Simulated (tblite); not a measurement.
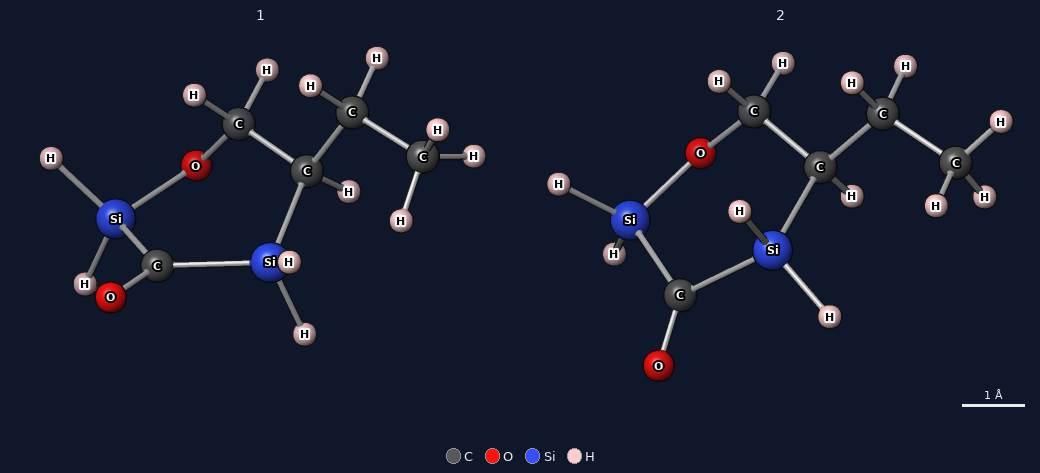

Two geometries of C₅H₁₂O₂Si₂, drawn at one scale. One is the start of a relaxation, the other its converged end. The picture is a ball-and-stick view, seen at a tilt.

Level of theory: GFN2-xTB geometry optimisation, gas phase in tblite 0.8.0. 

Which one is relaxed?

Answer. Structure 2 is the relaxed one. An O atom moves most after the best rigid fit: 1.57 Å. Largest moves by element: O 1.57 Å, H 1.41 Å, C 0.62 Å, Si 0.45 Å. Near-neighbour distances that change, for instance: O–Si 1.737 → 1.621 Å, C–Si 1.867 → 1.938 Å, C–Si 1.861 → 1.915 Å, H–Si 1.432 → 1.470 Å. Bond angles that change, for instance: C–O–Si 108.7° → 129.7°, O–Si–H 111.6° → 101.0°, C–Si–H 105.9° → 112.9°. Groups turn about C–Si by about 60°, C–Si by about 50°, C–C by about 30°. After 171 geometry steps the energy has fallen by 0.900 eV. Cost: 3 s on 1 thread of Arm Neoverse N1, on a shared host.
